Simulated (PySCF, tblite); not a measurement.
# BHSe: diradical character

Wanted: diradical character for BHSe (`[B][SeH]`).

Programs: tblite 0.8.0 and PySCF 2.14.0, with routines of our own; each step states its level. All values are computed. Atoms count from 0.

### 1 The system as given

3 atoms, charge 0, high-spin multiplicity 3; geometry from: distance geometry.

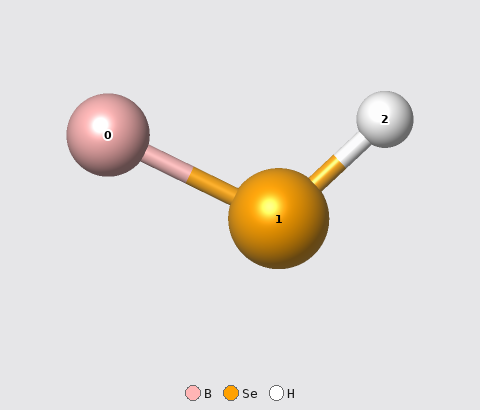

The starting geometry (boron pink, selenium orange, hydrogen white).

### 2 Optimising the geometry with GFN2-xTB, multiplicity 3

Job settings and geometry (Å):

```
{"job": {"kind": "relax", "method": "GFN2-xTB"}, "charge": 0, "multiplicity": 3}
B      1.569500    -0.248000     0.000000
Se    -0.222700     0.643400    -0.000000
H     -1.346800    -0.395400    -0.000000
```

Run with:

```bash
$ OMP_NUM_THREADS=1 python exch_run.py task.json out
```

The driver reads the jobs from task.json and runs them one after another.

What it wrote:

```text
step      E/eV     max force
  0    -128.27232    2.903
  1    -128.47991    2.592
  2    -127.89714   11.407
  3    -128.63661    2.041
  4    -128.71635    1.445
  5    -128.74698    1.523
  6    -128.77500    0.343
  7    -128.77869    0.284
  8    -128.78312    0.312
  9    -128.78625    0.244
 10    -128.78784    0.068
 11    -128.78792    0.015
```

The steps of the relaxation: (the energy doesn't fall at every step)

| step | energy from step 0 (eV) | largest force (eV/Å) |
| --- | --- | --- |
| 0 | 0.0000 | 2.9033 |
| 1 | -0.2076 | 2.5922 |
| 2 | 0.3752 | 11.4073 |
| 3 | -0.3643 | 2.0414 |
| 4 | -0.4440 | 1.4447 |
| 5 | -0.4747 | 1.5233 |
| 6 | -0.5027 | 0.3426 |
| 7 | -0.5064 | 0.2837 |
| 8 | -0.5108 | 0.3118 |
| 9 | -0.5139 | 0.2436 |
| 10 | -0.5155 | 0.0685 |
| 11 | -0.5156 | 0.0153 |

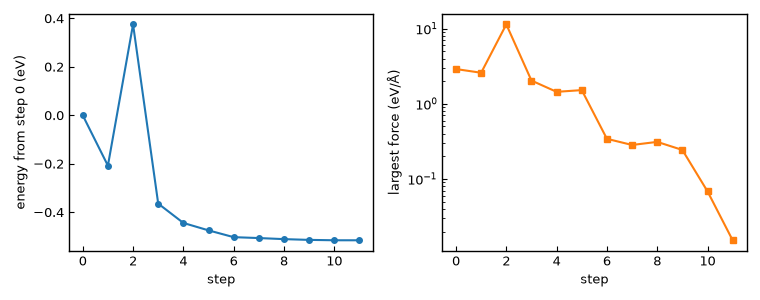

Energy and force, step by step.

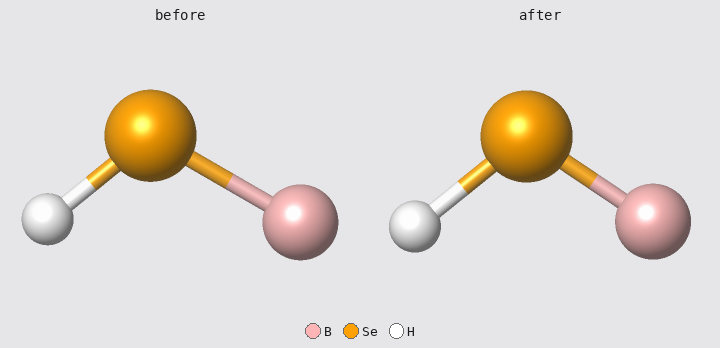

The geometry before (left) and after (right).

Close pairs (by a distance rule), those that changed most:

| bond | before (Å) | after (Å) | change (Å) |
| --- | --- | --- | --- |
| B0–Se1 | 2.002 | 1.763 | -0.239 |
| Se1–H2 | 1.531 | 1.656 | +0.126 |

The next job starts from the end point, and lists it.

### 3 Geometry optimisation at PBE0-D3(BJ)/def2-SVP, multiplicity 3

Job settings and geometry (Å):

```
{"job": {"kind": "geom", "xc": "PBE0", "basis": "def2-SVP", "d3": "d3bj", "grid": 1, "mult": 3}, "charge": 0, "multiplicity": 3}
B      1.428482    -0.222345    -0.005742
Se    -0.092419     0.668183    -0.023631
H     -1.313101    -0.450913     0.004266
```

What it wrote:

```text
step   0  E = -2426.22047066  max force = 0.049857
step   1  E = -2426.22769857  max force = 0.014260
step   2  E = -2426.22807311  max force = 0.008200
step   3  E = -2426.22834223  max force = 0.001013
step   4  E = -2426.22834650  max force = 0.000080
optimisation converged
```

Run time: 5.6 s. Hardware: 1 thread of Arm Neoverse V1, shared host; peak memory 0.24 GiB.

Step by step:

| step | energy from step 0 (eV) | largest force component (eV/Å) |
| --- | --- | --- |
| 0 | 0.0000 | 2.5638 |
| 1 | -0.1967 | 0.7333 |
| 2 | -0.2069 | 0.4217 |
| 3 | -0.2142 | 0.0521 |
| 4 | -0.2143 | 0.0041 |

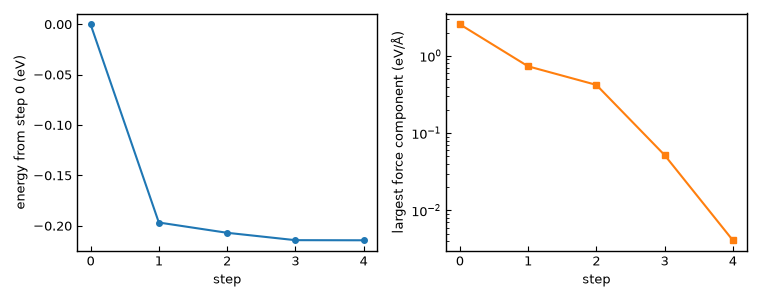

Energy and largest force along the relaxation.

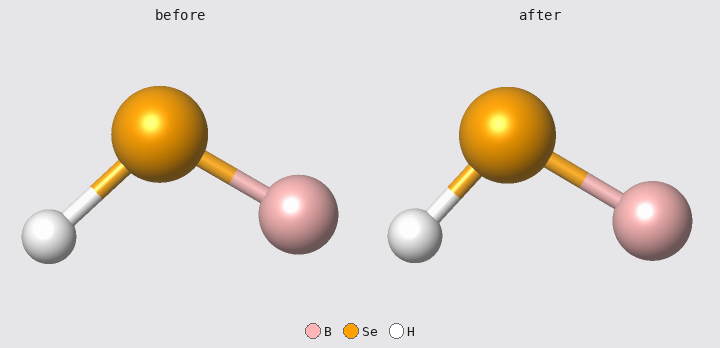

Before and after, at one scale.

Distances of close pairs at the start and the end, largest changes first:

| bond | before (Å) | after (Å) | change (Å) |
| --- | --- | --- | --- |
| Se1–H2 | 1.656 | 1.501 | -0.155 |
| B0–Se1 | 1.763 | 1.851 | +0.088 |

The final coordinates are the input of the step that follows.

| at the end point | value |
| --- | --- |
| point group (found at 0.08 Å tolerance) | Cs |
| dipole moment (D) | n/a |
| ⟨S²⟩ | 2.015 |

### 4 Optimising the geometry at PBE0-D3(BJ)/def2-SVP, multiplicity 1 (broken symmetry allowed)

Job settings and geometry (Å):

```
{"job": {"kind": "geom", "xc": "PBE0", "basis": "def2-SVP", "d3": "d3bj", "grid": 1, "mult": 1, "from_first": true, "bs": true}, "charge": 0, "multiplicity": 1}
B      1.406676    -0.267818    -0.002862
Se    -0.181798     0.681725    -0.023910
H     -1.201917    -0.418982     0.001665
```

What it wrote:

```text
step   0  E = -2426.25490724  max force = 0.039816
step   1  E = -2426.25959375  max force = 0.009842
step   2  E = -2426.26057732  max force = 0.002264
step   3  E = -2426.26084582  max force = 0.002702
step   4  E = -2426.26088784  max force = 0.001196
step   5  E = -2426.26089489  max force = 0.000141
optimisation converged
```

It took 7.3 s on 1 thread of Arm Neoverse V1, shared host; peak memory 0.24 GiB.

Step by step:

| step | energy from step 0 (eV) | largest force component (eV/Å) |
| --- | --- | --- |
| 0 | 0.0000 | 2.0474 |
| 1 | -0.1275 | 0.5061 |
| 2 | -0.1543 | 0.1164 |
| 3 | -0.1616 | 0.1389 |
| 4 | -0.1627 | 0.0615 |
| 5 | -0.1629 | 0.0073 |

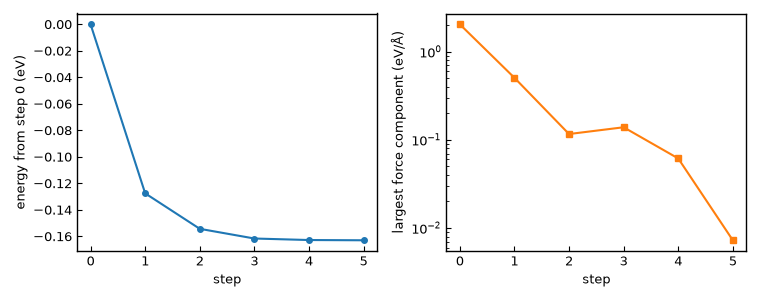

Energy and largest force along the relaxation.

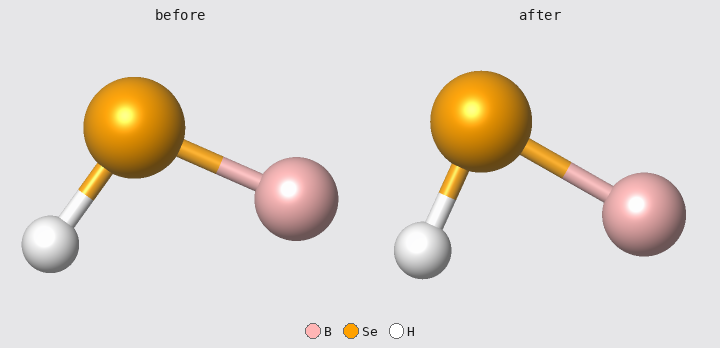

Before and after, at one scale.

Distances of close pairs at the start and the end, largest changes first:

| bond | before (Å) | after (Å) | change (Å) |
| --- | --- | --- | --- |
| B0–Se1 | 1.851 | 1.960 | +0.109 |
| Se1–H2 | 1.501 | 1.477 | -0.024 |

The end geometry:

```xyz
3
charge 0, multiplicity 1
B     1.3110   -0.3647    0.0024
Se   -0.2581    0.8094   -0.0285
H    -1.0300   -0.4498    0.0010
```

| at the end point | value |
| --- | --- |
| point group (found at 0.08 Å tolerance) | Cs |
| dipole moment (D) | n/a |
| ⟨S²⟩ | 0.082 |

### 5 Diradical character: CASSCF and SC-NEVPT2/def2-TZVP (2,2), geometry of multiplicity 3

Job settings and geometry (Å):

```
{"job": {"kind": "cas", "basis": "def2-TZVP", "active": "magnetic"}, "charge": 0, "high_spin_multiplicity": 3}
B      1.406676    -0.267818    -0.002862
Se    -0.181798     0.681725    -0.023910
H     -1.201917    -0.418982     0.001665
```

Method: CASSCF and SC-NEVPT2/def2-TZVP spin states, gas phase.

What it wrote:

```text
start orbitals: natural orbitals of the high-spin HF determinant (converged)
active space: 2 electrons in 2 orbitals, 19 closed; orbitals optimised for multiplicities 3 1
macro   0  E = -2425.0085015005  dE =  0.000e+00  |g| = 1.611e-01
macro   1  E = -2425.0134119560  dE = -4.910e-03  |g| = 4.615e-02
macro   2  E = -2425.0141119190  dE = -7.000e-04  |g| = 2.129e-02
macro   3  E = -2425.0141684427  dE = -5.652e-05  |g| = 1.083e-02
macro   4  E = -2425.0141826764  dE = -1.423e-05  |g| = 3.918e-03
macro   5  E = -2425.0141845765  dE = -1.900e-06  |g| = 1.135e-03
macro   6  E = -2425.0141848614  dE = -2.849e-07  |g| = 2.821e-04
macro   7  E = -2425.0141848783  dE = -1.690e-08  |g| = 1.197e-04
CASSCF converged, mean energy = -2425.0141848783
2S+1 = 3  root 0  E(CAS) = -2424.99972282  E(NEVPT2) = -2425.31865305  occupations 1.000 1.000
2S+1 = 1  root 0  E(CAS) = -2425.02864694  E(NEVPT2) = -2425.35696068  occupations 1.880 0.120
2S+1 = 1  root 1  E(CAS) = -2424.86753150  E(NEVPT2) = -2425.24797000  occupations 1.005 0.995
2S+1 = 1  root 2  E(CAS) = -2424.75070356  E(NEVPT2) = -2425.12602548  occupations 1.880 0.120
D(spin-spin) = -0.3651 cm-1, E/D = 0.236
D(spin-orbit) = -0.0116 cm-1, D(total) = -0.3593 cm-1, E/D = 0.224
```

Wall time 2.7 s (1 thread of Arm Neoverse V1, shared host); peak memory 0.27 GiB.

Key values:

| quantity | value |
| --- | --- |
| low less high spin (NEVPT2) | -24.0 kcal/mol |
| diradical index y0 | 0.12 |
| zero-field D | -0.359 cm⁻¹ |

Mulliken spin populations of the high-spin state:

| atom | value (e) |
| --- | --- |
| B0 | 1.91 |
| Se1 | 0.06 |
| H2 | 0.03 |

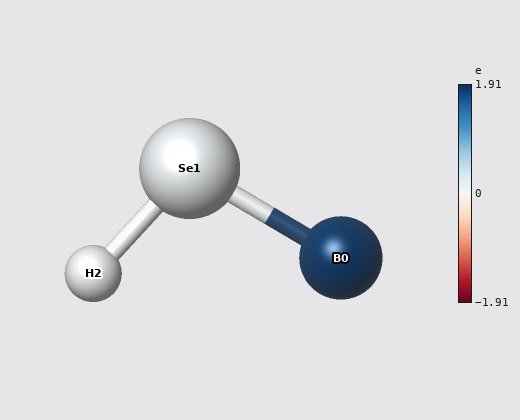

Mulliken spin populations of the high-spin state, as colours on the atoms.

### 6 Diradical character: CASSCF and SC-NEVPT2/def2-TZVP (4,4), geometry of multiplicity 3

Job settings and geometry (Å):

```
{"job": {"kind": "cas", "basis": "def2-TZVP", "active": "natural", "max": 8, "thr": 0.006, "orbitals": "high"}, "charge": 0, "high_spin_multiplicity": 3}
B      1.406676    -0.267818    -0.002862
Se    -0.181798     0.681725    -0.023910
H     -1.201917    -0.418982     0.001665
```

Level: CASSCF and SC-NEVPT2/def2-TZVP spin states, gas phase.

What it wrote:

```text
start orbitals: natural orbitals of the high-spin HF determinant (converged)
active space: 4 electrons in 4 orbitals, 18 closed; orbitals optimised for multiplicities 3
macro   0  E = -2425.0093708472  dE =  0.000e+00  |g| = 4.233e-02
macro   1  E = -2425.0111288810  dE = -1.758e-03  |g| = 2.004e-02
macro   2  E = -2425.0115963808  dE = -4.675e-04  |g| = 3.971e-02
macro   3  E = -2425.0121893189  dE = -5.929e-04  |g| = 9.173e-03
macro   4  E = -2425.0122231674  dE = -3.385e-05  |g| = 4.274e-03
macro   5  E = -2425.0122340456  dE = -1.088e-05  |g| = 1.865e-03
macro   6  E = -2425.0122353436  dE = -1.298e-06  |g| = 8.505e-04
macro   7  E = -2425.0122357327  dE = -3.891e-07  |g| = 1.860e-04
macro   8  E = -2425.0122357762  dE = -4.343e-08  |g| = 1.380e-04
CASSCF converged, mean energy = -2425.0122357762
2S+1 = 3  root 0  E(CAS) = -2425.01223578  E(NEVPT2) = -2425.32411150  occupations 1.973 1.000 1.000 0.027
2S+1 = 3  root 1  E(CAS) = -2424.83290361  E(NEVPT2) = -2425.25674353  occupations 1.987 1.000 0.991 0.022
2S+1 = 1  root 0  E(CAS) = -2425.02106960  E(NEVPT2) = -2425.35712040  occupations 1.980 1.885 0.113 0.022
2S+1 = 1  root 1  E(CAS) = -2424.89505190  E(NEVPT2) = -2425.25568578  occupations 1.977 1.008 0.992 0.023
2S+1 = 1  root 2  E(CAS) = -2424.79252080  E(NEVPT2) = -2425.19699814  occupations 1.937 1.015 0.960 0.088
D(spin-spin) = -0.3372 cm-1, E/D = 0.306
D(spin-orbit) = -0.1254 cm-1, D(total) = -0.4384 cm-1, E/D = 0.245
```

Wall time 2 s (1 thread of Arm Neoverse V1, shared host); peak memory 0.27 GiB.

J and the spin gap of this run are not to be taken as properties: the orbitals were optimised for multiplicity 3 alone, so the other state lies too high.

### 7 Diradical character: HF/def2-TZVP, geometry of multiplicity 3

Job settings and geometry (Å):

```
{"job": {"kind": "bs", "xc": "HF", "basis": "def2-TZVP", "rks": true, "grid": 1}, "charge": 0, "high_spin_multiplicity": 3}
B      1.406676    -0.267818    -0.002862
Se    -0.181798     0.681725    -0.023910
H     -1.201917    -0.418982     0.001665
```

With the program's defaults for keys left out, this is: HF/def2-TZVP high-spin, broken-symmetry and restricted single points, gas phase.

What it wrote:

```text
high-spin state, multiplicity 3
final grid: 29656 points
cycle   1  E = -2424.9196155413  dE = -7.049e-01  |g| = 2.157e-01  |ddm| = 1.354e+00
cycle   2  E = -2424.9784298270  dE = -5.881e-02  |g| = 1.133e-01  |ddm| = 5.755e-01
cycle   3  E = -2424.9943024600  dE = -1.587e-02  |g| = 5.681e-02  |ddm| = 1.564e-01
cycle   4  E = -2425.0039654099  dE = -9.663e-03  |g| = 2.833e-02  |ddm| = 1.805e-01
cycle   5  E = -2425.0062682392  dE = -2.303e-03  |g| = 1.630e-02  |ddm| = 7.725e-02
cycle   6  E = -2425.0069255151  dE = -6.573e-04  |g| = 7.632e-03  |ddm| = 4.100e-02
cycle   7  E = -2425.0071300819  dE = -2.046e-04  |g| = 3.218e-03  |ddm| = 2.727e-02
cycle   8  E = -2425.0071704791  dE = -4.040e-05  |g| = 1.792e-03  |ddm| = 1.044e-02
cycle   9  E = -2425.0071871437  dE = -1.666e-05  |g| = 7.413e-04  |ddm| = 7.758e-03
cycle  10  E = -2425.0071898536  dE = -2.710e-06  |g| = 3.369e-04  |ddm| = 3.266e-03
cycle  11  E = -2425.0071903013  dE = -4.477e-07  |g| = 1.467e-04  |ddm| = 1.233e-03
cycle  12  E = -2425.0071903768  dE = -7.551e-08  |g| = 5.299e-05  |ddm| = 4.748e-04
cycle  13  E = -2425.0071903864  dE = -9.577e-09  |g| = 2.360e-05  |ddm| = 1.583e-04
converged SCF energy = -2425.0071903864

broken-symmetry state, M_S = 0, start: spins of the second site flipped
final grid: 14984 points
cycle   1  E = -2425.0043157227  dE = -2.986e-02  |g| = 5.931e-02  |ddm| = 1.930e-01
cycle   2  E = -2425.0140178451  dE = -9.702e-03  |g| = 3.612e-02  |ddm| = 1.027e-01
cycle   3  E = -2425.0203356694  dE = -6.318e-03  |g| = 1.699e-02  |ddm| = 1.228e-01
cycle   4  E = -2425.0217391926  dE = -1.404e-03  |g| = 9.212e-03  |ddm| = 5.690e-02
cycle   5  E = -2425.0222059788  dE = -4.668e-04  |g| = 3.648e-03  |ddm| = 4.266e-02
cycle   6  E = -2425.0222738780  dE = -6.790e-05  |g| = 1.414e-03  |ddm| = 1.767e-02
cycle   7  E = -2425.0222836134  dE = -9.735e-06  |g| = 6.345e-04  |ddm| = 7.131e-03
cycle   8  E = -2425.0222851207  dE = -1.507e-06  |g| = 3.493e-04  |ddm| = 2.342e-03
cycle   9  E = -2425.0222855821  dE = -4.613e-07  |g| = 1.960e-04  |ddm| = 1.055e-03
cycle  10  E = -2425.0222858047  dE = -2.226e-07  |g| = 8.985e-05  |ddm| = 9.636e-04
cycle  11  E = -2425.0222858490  dE = -4.434e-08  |g| = 4.091e-05  |ddm| = 4.485e-04
cycle  12  E = -2425.0222858579  dE = -8.891e-09  |g| = 1.388e-05  |ddm| = 2.207e-04
converged SCF energy = -2425.0222858579

<S^2> high spin = 2.0241, broken symmetry = 0.5279
E(HS) - E(BS) = 3313.07 cm-1
J_noodleman = -3313.07 cm-1
J_unprojected = -1656.54 cm-1
J_yamaguchi = -2214.36 cm-1

restricted closed-shell singlet
final grid: 14984 points
cycle   1  E = -2425.0134282888  dE = -1.411e-02  |g| = 4.015e-02  |ddm| = 3.682e-01
cycle   2  E = -2425.0142776047  dE = -8.493e-04  |g| = 1.607e-02  |ddm| = 9.161e-02
cycle   3  E = -2425.0143907136  dE = -1.131e-04  |g| = 7.758e-03  |ddm| = 3.466e-02
cycle   4  E = -2425.0144147069  dE = -2.399e-05  |g| = 1.384e-03  |ddm| = 1.738e-02
cycle   5  E = -2425.0144167986  dE = -2.092e-06  |g| = 4.409e-04  |ddm| = 5.495e-03
cycle   6  E = -2425.0144169879  dE = -1.893e-07  |g| = 1.221e-04  |ddm| = 1.546e-03
cycle   7  E = -2425.0144170058  dE = -1.790e-08  |g| = 4.909e-05  |ddm| = 3.995e-04
cycle   8  E = -2425.0144170084  dE = -2.637e-09  |g| = 1.217e-05  |ddm| = 1.464e-04
converged SCF energy = -2425.0144170084
```

It took 1 s on 1 thread of Arm Neoverse V1, shared host; peak memory 0.27 GiB.

In short:

| quantity | value |
| --- | --- |
| J (Yamaguchi) | -2214 cm⁻¹ |
| low less high spin, projected | -12.8 kcal/mol |
| closed shell less high spin (no spin gap: the broken-symmetry state lies far lower) | -4.5 kcal/mol |

(Continued in part 2 of 4.)
